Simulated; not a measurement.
## Nudged elastic band, with input and output: GaH5O3 (part 1 of 2)

The run: nudged elastic band of GaH5O3. Method and program: RKS B3LYP-D4/def2-SVP.

The run did not end well. One setting was made poor on purpose. It belongs to a series of runs on one base structure; here: band between the two ends.

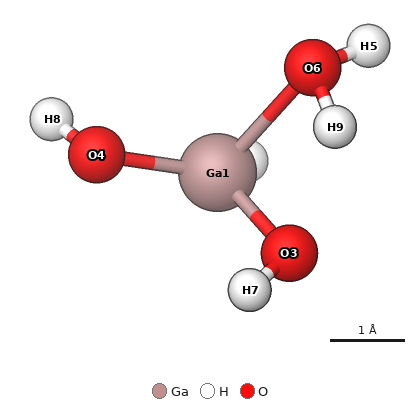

Figure 1. The input geometry (ball-and-stick view, seen at a tilt; atoms are numbered from 1 in the order of the input). Sticks mark near contacts.

Input:
```yaml
crystal:
  periodic: [false, false, false]
  atoms:
    - { symbol: Ga, position_ang: [-0.237641, 0.421157, 0.497709] }
    - { symbol: H, position_ang: [-1.238752, 1.613754, 0.39483] }
    - { symbol: O, position_ang: [-0.831936, -1.314322, 0.33428] }
    - { symbol: O, position_ang: [1.336131, 0.43247, 1.37187] }
    - { symbol: H, position_ang: [-0.40091, 0.370468, -2.215168] }
    - { symbol: O, position_ang: [0.223543, -0.001799, -1.574607] }
    - { symbol: H, position_ang: [-0.399872, -1.931813, 0.938871] }
    - { symbol: H, position_ang: [1.673311, 1.309528, 1.590374] }
    - { symbol: H, position_ang: [-0.123876, -0.899342, -1.33816] }
basis:
  gaussian: { orbitals: def2-SVP }
hamiltonian:
  xc: b3lyp
  dispersion: d4
neb:
  order_check: false
  images: 7
  f_tol: 0.03
  max_iterations: 60
  max_displacement: 0.02
  optimiser: fire
  final_atoms:
    - { symbol: Ga, position_ang: [0.40049188, -0.43543709, 0.23750283] }
    - { symbol: H, position_ang: [-1.69482303, 1.69790463, -0.5832809] }
    - { symbol: O, position_ang: [-0.75828968, -1.71845121, 0.6665067] }
    - { symbol: O, position_ang: [1.18069092, 0.52610247, 1.51782971] }
    - { symbol: H, position_ang: [-1.17721219, 1.43290389, -1.07578769] }
    - { symbol: O, position_ang: [0.79998193, -0.13956774, -1.47751423] }
    - { symbol: H, position_ang: [-0.90140827, -1.79661536, 1.61898201] }
    - { symbol: H, position_ang: [1.80826981, 1.17570722, 1.1744518] }
    - { symbol: H, position_ang: [0.34229665, -0.74244582, -2.07869123] }
  initial_path:
    images:
      - { positions_ang: [[-0.237641, 0.421157, 0.497709], [-1.238752, 1.613754, 0.39483], [-0.831936, -1.314322, 0.33428], [1.336131, 0.43247, 1.37187], [-0.40091, 0.370468, -2.215168], [0.223543, -0.001799, -1.574607], [-0.399872, -1.931813, 0.938871], [1.673311, 1.309528, 1.590374], [-0.123876, -0.899342, -1.33816]] }
      - { positions_ang: [[-0.19117453, 0.27582361, 0.49268834], [-1.23728899, 1.50224362, 0.1771351], [-0.86694177, -1.37552372, 0.48576804], [1.30367972, 0.44473728, 1.40265723], [-0.4870082, 0.49280341, -1.97942339], [0.22434341, 0.03101497, -1.60033523], [-0.50585448, -1.92545353, 1.15871808], [1.7072278, 1.27292754, 1.49502339], [0.05301504, -0.71847218, -1.63223255]] }
      - { positions_ang: [[-0.14470807, 0.13049021, 0.48766768], [-1.23582597, 1.39073325, -0.04055979], [-0.90194754, -1.43672545, 0.63725607], [1.27122843, 0.45700455, 1.43344445], [-0.5731064, 0.61513881, -1.74367878], [0.22514383, 0.06382895, -1.62606347], [-0.61183695, -1.91909407, 1.37856516], [1.74114459, 1.23632709, 1.39967277], [0.22990608, -0.53760235, -1.92630509]] }
      - { positions_ang: [[-0.0982416, -0.01484318, 0.48264702], [-1.23436296, 1.27922287, -0.25825469], [-0.93695331, -1.49792717, 0.78874411], [1.23877715, 0.46927183, 1.46423168], [-0.65920461, 0.73747422, -1.50793418], [0.22594424, 0.09664292, -1.6517917], [-0.71781943, -1.9127346, 1.59841224], [1.77506139, 1.19972663, 1.30432216], [0.40679713, -0.35673253, -2.22037764]] }
      - { positions_ang: [[-0.05177513, -0.16017658, 0.47762635], [-1.23289994, 1.1677125, -0.47594958], [-0.97195908, -1.55912889, 0.94023214], [1.20632586, 0.4815391, 1.49501891], [-0.74530281, 0.85980963, -1.27218957], [0.22674466, 0.1294569, -1.67751993], [-0.8238019, -1.90637513, 1.81825932], [1.80897818, 1.16312618, 1.20897155], [0.58368817, -0.17586271, -2.51445019]] }
      - { positions_ang: [[0.06129162, -0.22899171, 0.41759547], [-1.34838072, 1.30026053, -0.50278241], [-0.91854173, -1.59895947, 0.87180078], [1.19991713, 0.49267995, 1.50072161], [-0.85328016, 1.00308319, -1.2230891], [0.37005397, 0.06220074, -1.6275185], [-0.84320349, -1.87893519, 1.76843999], [1.80880109, 1.16627144, 1.20034161], [0.52334029, -0.31750848, -2.40551045]] }
      - { positions_ang: [[0.17435837, -0.29780683, 0.35756459], [-1.46386149, 1.43280857, -0.52961524], [-0.86512438, -1.63879005, 0.80336942], [1.19350839, 0.50382079, 1.50642431], [-0.9612575, 1.14635676, -1.17398863], [0.51336329, -0.00505542, -1.57751708], [-0.86260509, -1.85149524, 1.71862066], [1.80862399, 1.1694167, 1.19171168], [0.46299241, -0.45915426, -2.29657071]] }
      - { positions_ang: [[0.28742513, -0.36662196, 0.29753371], [-1.57934226, 1.5653566, -0.55644807], [-0.81170703, -1.67862063, 0.73493806], [1.18709966, 0.51496163, 1.51212701], [-1.06923485, 1.28963033, -1.12488816], [0.65667261, -0.07231158, -1.52751565], [-0.88200668, -1.8240553, 1.66880133], [1.8084469, 1.17256196, 1.18308174], [0.40264453, -0.60080004, -2.18763097]] }
      - { positions_ang: [[0.40049188, -0.43543709, 0.23750283], [-1.69482303, 1.69790463, -0.5832809], [-0.75828968, -1.71845121, 0.6665067], [1.18069092, 0.52610247, 1.51782971], [-1.17721219, 1.43290389, -1.07578769], [0.79998193, -0.13956774, -1.47751423], [-0.90140827, -1.79661536, 1.61898201], [1.80826981, 1.17570722, 1.1744518], [0.34229665, -0.74244582, -2.07869123]] }
```

Machine: 2 threads of Intel Xeon (Sapphire Rapids), 16 GiB of memory available, shared host.

Launch command:
```bash
dft run input.yaml --threads 2 --pin off --max-ram 3072MiB --backend cpu --events-out ev --progress --plain --runs-dir out
```

The program's output:
```
Engine: dft, x86_64-unknown-linux-gnu
Functional definition: B3LYP
  parameter a0 = 0.2
  parameter ax = 0.72
  parameter ac = 0.81
  exchange = (1 - a0 - ax)*slater_x + ax*b88_x + a0*exact_x
  correlation = (1 - ac)*vwn_rpa_c + ac*lyp_c
1026 factors; integrals over basis functions are off by at most 3.5e-4 eV
mean field evaluation 1: about -58579.6459 eV, gradient 8.7e1 eV
mean field evaluation 2: about -58543.3648 eV, gradient 1.6e2 eV
mean field evaluation 4: about -58592.1315 eV, gradient 1.1e1 eV
mean field evaluation 8: about -58592.3270 eV, gradient 1.2e-1 eV
mean field -58592.32707279 eV, -2153.2283046192 hartree, gradient 5.1e-5 eV, S^2 0.000000; 0 other end points of the search recorded, 0 dependent functions left out
the calculation of the forces begins
reference -58592.32731369 eV, -2153.2283134720 hartree; 30, 30 occupied and 69, 69 virtual orbitals, 1026 factors
1028 factors; integrals over basis functions are off by at most 6.7e-4 eV
mean field evaluation 16: about -58577.6393 eV, gradient 9.1e1 eV
mean field -58591.92032125 eV, -2153.2133567759 hartree, gradient 4.8e-5 eV, S^2 0.000000; 0 other end points of the search recorded, 0 dependent functions left out
[... from here on the field's lines of each further geometry are left out, up to the last ...]
NEB iter   1: max|band force component| = 4.331e1 eV/Å  barrier→ = 5.6070 eV  barrier← = 5.1865 eV  Δτ_max = 0.0200 Å  (227 SCF iters)
NEB iter   2: max|band force component| = 3.129e1 eV/Å  barrier→ = 3.9475 eV  barrier← = 3.5270 eV  Δτ_max = 0.0200 Å  (171 SCF iters)
NEB iter   3: max|band force component| = 2.203e1 eV/Å  barrier→ = 2.7419 eV  barrier← = 2.3214 eV  Δτ_max = 0.0200 Å  (176 SCF iters)
NEB iter   4: max|band force component| = 1.490e1 eV/Å  barrier→ = 2.0594 eV  barrier← = 1.6389 eV  Δτ_max = 0.0200 Å  (174 SCF iters)
NEB iter   5: max|band force component| = 9.671e0 eV/Å  barrier→ = 1.9145 eV  barrier← = 1.4940 eV  Δτ_max = 0.0200 Å  (179 SCF iters)
NEB iter   6: max|band force component| = 5.904e0 eV/Å  barrier→ = 1.8878 eV  barrier← = 1.4673 eV  Δτ_max = 0.0200 Å  (180 SCF iters)
NEB iter   7: max|band force component| = 3.460e0 eV/Å  barrier→ = 1.8506 eV  barrier← = 1.4301 eV  Δτ_max = 0.0200 Å  (177 SCF iters)
NEB iter   8: max|band force component| = 2.537e0 eV/Å  barrier→ = 1.7958 eV  barrier← = 1.3753 eV  Δτ_max = 0.0200 Å  (177 SCF iters)
NEB iter   9: max|band force component| = 1.960e0 eV/Å  barrier→ = 1.7349 eV  barrier← = 1.3144 eV  Δτ_max = 0.0200 Å  (179 SCF iters)
NEB iter  10: max|band force component| = 1.424e0 eV/Å  barrier→ = 1.6803 eV  barrier← = 1.2598 eV  Δτ_max = 0.0200 Å  (180 SCF iters)
NEB iter  11: max|band force component| = 9.143e-1 eV/Å  barrier→ = 1.6280 eV  barrier← = 1.2075 eV  Δτ_max = 0.0141 Å  (180 SCF iters)
NEB iter  12: max|band force component| = 6.075e-1 eV/Å  barrier→ = 1.5886 eV  barrier← = 1.1681 eV  Δτ_max = 0.0200 Å  (177 SCF iters)
NEB iter  13: max|band force component| = 5.491e-1 eV/Å  barrier→ = 1.5357 eV  barrier← = 1.1152 eV  Δτ_max = 0.0094 Å  (179 SCF iters)
NEB iter  14: max|band force component| = 5.209e-1 eV/Å  barrier→ = 1.5097 eV  barrier← = 1.0892 eV  Δτ_max = 0.0186 Å  (176 SCF iters)
NEB iter  15: max|band force component| = 5.396e-1 eV/Å  barrier→ = 1.4602 eV  barrier← = 1.0398 eV  CI = image 4  Δτ_max = 0.0200 Å  (180 SCF iters)
NEB iter  16: max|band force component| = 6.280e-1 eV/Å  barrier→ = 1.4429 eV  barrier← = 1.0224 eV  CI = image 4  Δτ_max = 0.0134 Å  (173 SCF iters)
NEB iter  17: max|band force component| = 6.620e-1 eV/Å  barrier→ = 1.4612 eV  barrier← = 1.0407 eV  CI = image 4  Δτ_max = 0.0200 Å  (161 SCF iters)
NEB iter  18: max|band force component| = 6.496e-1 eV/Å  barrier→ = 1.4836 eV  barrier← = 1.0631 eV  CI = image 4  Δτ_max = 0.0115 Å  (166 SCF iters)
NEB iter  19: max|band force component| = 5.930e-1 eV/Å  barrier→ = 1.4921 eV  barrier← = 1.0716 eV  CI = image 4  Δτ_max = 0.0200 Å  (157 SCF iters)
NEB iter  20: max|band force component| = 4.754e-1 eV/Å  barrier→ = 1.5018 eV  barrier← = 1.0813 eV  CI = image 4  Δτ_max = 0.0083 Å  (169 SCF iters)
NEB iter  21: max|band force component| = 4.204e-1 eV/Å  barrier→ = 1.5029 eV  barrier← = 1.0824 eV  CI = image 4  Δτ_max = 0.0155 Å  (152 SCF iters)
NEB iter  22: max|band force component| = 3.122e-1 eV/Å  barrier→ = 1.5026 eV  barrier← = 1.0821 eV  CI = image 4  Δτ_max = 0.0200 Å  (164 SCF iters)
NEB iter  23: max|band force component| = 2.101e-1 eV/Å  barrier→ = 1.4977 eV  barrier← = 1.0773 eV  CI = image 4  Δτ_max = 0.0039 Å  (176 SCF iters)
NEB iter  24: max|band force component| = 2.130e-1 eV/Å  barrier→ = 1.4952 eV  barrier← = 1.0747 eV  CI = image 4  Δτ_max = 0.0076 Å  (146 SCF iters)
NEB iter  25: max|band force component| = 2.045e-1 eV/Å  barrier→ = 1.4902 eV  barrier← = 1.0698 eV  CI = image 4  Δτ_max = 0.0109 Å  (164 SCF iters)
NEB iter  26: max|band force component| = 1.809e-1 eV/Å  barrier→ = 1.4832 eV  barrier← = 1.0627 eV  CI = image 4  Δτ_max = 0.0143 Å  (169 SCF iters)
NEB iter  27: max|band force component| = 1.653e-1 eV/Å  barrier→ = 1.4747 eV  barrier← = 1.0542 eV  CI = image 4  Δτ_max = 0.0176 Å  (171 SCF iters)
NEB iter  28: max|band force component| = 1.630e-1 eV/Å  barrier→ = 1.4656 eV  barrier← = 1.0451 eV  CI = image 4  Δτ_max = 0.0200 Å  (176 SCF iters)
NEB iter  29: max|band force component| = 1.414e-1 eV/Å  barrier→ = 1.4570 eV  barrier← = 1.0365 eV  CI = image 4  Δτ_max = 0.0030 Å  (175 SCF iters)
NEB iter  30: max|band force component| = 1.374e-1 eV/Å  barrier→ = 1.4560 eV  barrier← = 1.0355 eV  CI = image 4  Δτ_max = 0.0059 Å  (139 SCF iters)
NEB iter  31: max|band force component| = 1.337e-1 eV/Å  barrier→ = 1.4540 eV  barrier← = 1.0335 eV  CI = image 4  Δτ_max = 0.0088 Å  (156 SCF iters)
NEB iter  32: max|band force component| = 1.220e-1 eV/Å  barrier→ = 1.4509 eV  barrier← = 1.0304 eV  CI = image 4  Δτ_max = 0.0118 Å  (163 SCF iters)
NEB iter  33: max|band force component| = 1.202e-1 eV/Å  barrier→ = 1.4467 eV  barrier← = 1.0262 eV  CI = image 4  Δτ_max = 0.0148 Å  (170 SCF iters)
NEB iter  34: max|band force component| = 1.243e-1 eV/Å  barrier→ = 1.4414 eV  barrier← = 1.0209 eV  CI = image 4  Δτ_max = 0.0177 Å  (172 SCF iters)
NEB iter  35: max|band force component| = 1.277e-1 eV/Å  barrier→ = 1.4353 eV  barrier← = 1.0148 eV  CI = image 4  Δτ_max = 0.0200 Å  (173 SCF iters)
NEB iter  36: max|band force component| = 1.430e-1 eV/Å  barrier→ = 1.4289 eV  barrier← = 1.0084 eV  CI = image 4  Δτ_max = 0.0033 Å  (172 SCF iters)
NEB iter  37: max|band force component| = 1.380e-1 eV/Å  barrier→ = 1.4279 eV  barrier← = 1.0074 eV  CI = image 4  Δτ_max = 0.0064 Å  (141 SCF iters)
NEB iter  38: max|band force component| = 1.426e-1 eV/Å  barrier→ = 1.4260 eV  barrier← = 1.0055 eV  CI = image 4  Δτ_max = 0.0095 Å  (149 SCF iters)
NEB iter  39: max|band force component| = 1.526e-1 eV/Å  barrier→ = 1.4231 eV  barrier← = 1.0026 eV  CI = image 4  Δτ_max = 0.0127 Å  (158 SCF iters)
NEB iter  40: max|band force component| = 1.539e-1 eV/Å  barrier→ = 1.4193 eV  barrier← = 0.9988 eV  CI = image 4  Δτ_max = 0.0157 Å  (168 SCF iters)
NEB iter  41: max|band force component| = 1.570e-1 eV/Å  barrier→ = 1.4148 eV  barrier← = 0.9943 eV  CI = image 4  Δτ_max = 0.0187 Å  (168 SCF iters)
NEB iter  42: max|band force component| = 1.617e-1 eV/Å  barrier→ = 1.4098 eV  barrier← = 0.9893 eV  CI = image 4  Δτ_max = 0.0200 Å  (172 SCF iters)
NEB iter  43: max|band force component| = 1.565e-1 eV/Å  barrier→ = 1.4049 eV  barrier← = 0.9845 eV  CI = image 4  Δτ_max = 0.0037 Å  (172 SCF iters)
NEB iter  44: max|band force component| = 1.533e-1 eV/Å  barrier→ = 1.4042 eV  barrier← = 0.9837 eV  CI = image 4  Δτ_max = 0.0073 Å  (139 SCF iters)
NEB iter  45: max|band force component| = 1.478e-1 eV/Å  barrier→ = 1.4027 eV  barrier← = 0.9822 eV  CI = image 4  Δτ_max = 0.0108 Å  (153 SCF iters)
NEB iter  46: max|band force component| = 1.403e-1 eV/Å  barrier→ = 1.4004 eV  barrier← = 0.9799 eV  CI = image 4  Δτ_max = 0.0141 Å  (165 SCF iters)
NEB iter  47: max|band force component| = 1.304e-1 eV/Å  barrier→ = 1.3975 eV  barrier← = 0.9770 eV  CI = image 4  Δτ_max = 0.0172 Å  (166 SCF iters)
NEB iter  48: max|band force component| = 1.184e-1 eV/Å  barrier→ = 1.3941 eV  barrier← = 0.9736 eV  CI = image 4  Δτ_max = 0.0199 Å  (166 SCF iters)
NEB iter  49: max|band force component| = 1.101e-1 eV/Å  barrier→ = 1.3903 eV  barrier← = 0.9698 eV  CI = image 4  Δτ_max = 0.0200 Å  (172 SCF iters)
NEB iter  50: max|band force component| = 1.105e-1 eV/Å  barrier→ = 1.3867 eV  barrier← = 0.9662 eV  CI = image 4  Δτ_max = 0.0030 Å  (172 SCF iters)
NEB iter  51: max|band force component| = 1.117e-1 eV/Å  barrier→ = 1.3861 eV  barrier← = 0.9656 eV  CI = image 4  Δτ_max = 0.0059 Å  (136 SCF iters)
NEB iter  52: max|band force component| = 1.055e-1 eV/Å  barrier→ = 1.3850 eV  barrier← = 0.9645 eV  CI = image 4  Δτ_max = 0.0088 Å  (151 SCF iters)
NEB iter  53: max|band force component| = 1.022e-1 eV/Å  barrier→ = 1.3833 eV  barrier← = 0.9628 eV  CI = image 4  Δτ_max = 0.0116 Å  (159 SCF iters)
NEB iter  54: max|band force component| = 9.579e-2 eV/Å  barrier→ = 1.3813 eV  barrier← = 0.9608 eV  CI = image 4  Δτ_max = 0.0144 Å  (165 SCF iters)
NEB iter  55: max|band force component| = 8.544e-2 eV/Å  barrier→ = 1.3788 eV  barrier← = 0.9584 eV  CI = image 4  Δτ_max = 0.0170 Å  (164 SCF iters)
NEB iter  56: max|band force component| = 8.223e-2 eV/Å  barrier→ = 1.3761 eV  barrier← = 0.9557 eV  CI = image 4  Δτ_max = 0.0200 Å  (167 SCF iters)
NEB iter  57: max|band force component| = 6.637e-2 eV/Å  barrier→ = 1.3732 eV  barrier← = 0.9527 eV  CI = image 4  Δτ_max = 0.0028 Å  (169 SCF iters)
NEB iter  58: max|band force component| = 1.285e-1 eV/Å  barrier→ = 1.3729 eV  barrier← = 0.9524 eV  CI = image 4  Δτ_max = 0.0012 Å  (140 SCF iters)
NEB iter  59: max|band force component| = 7.305e-2 eV/Å  barrier→ = 1.3727 eV  barrier← = 0.9522 eV  CI = image 4  Δτ_max = 0.0016 Å  (132 SCF iters)
the calculation of the forces begins
reference -58591.77957614 eV, -2153.2081844886 hartree; 30, 30 occupied and 69, 69 virtual orbitals, 1028 factors
these checks for a lower state are left out or cut short: starts, cluster_reference, orbital_swaps, neighbouring_geometries, increment
1028 factors; integrals over basis functions are off by at most 6.5e-4 eV
mean field -58591.89865690 eV, -2153.2125606257 hartree, gradient 2.8e-5 eV, S^2 0.000000; 0 other end points of the search recorded, 0 dependent functions left out
the calculation of the forces begins
reference -58591.89889154 eV, -2153.2125692484 hartree; 30, 30 occupied and 69, 69 virtual orbitals, 1028 factors
NEB iter  60: max|band force component| = 1.005e-1 eV/Å  barrier→ = 1.3726 eV  barrier← = 0.9521 eV  CI = image 4  Δτ_max = 0.0009 Å  (132 SCF iters)
```

Run time: the B3LYP-D4/def2-SVP path search behind this (9 atoms in its input) lasted 10 min of wall time on 2 threads of Intel Xeon Platinum 8488C (Sapphire Rapids). The machine was shared, and the program was a development build.
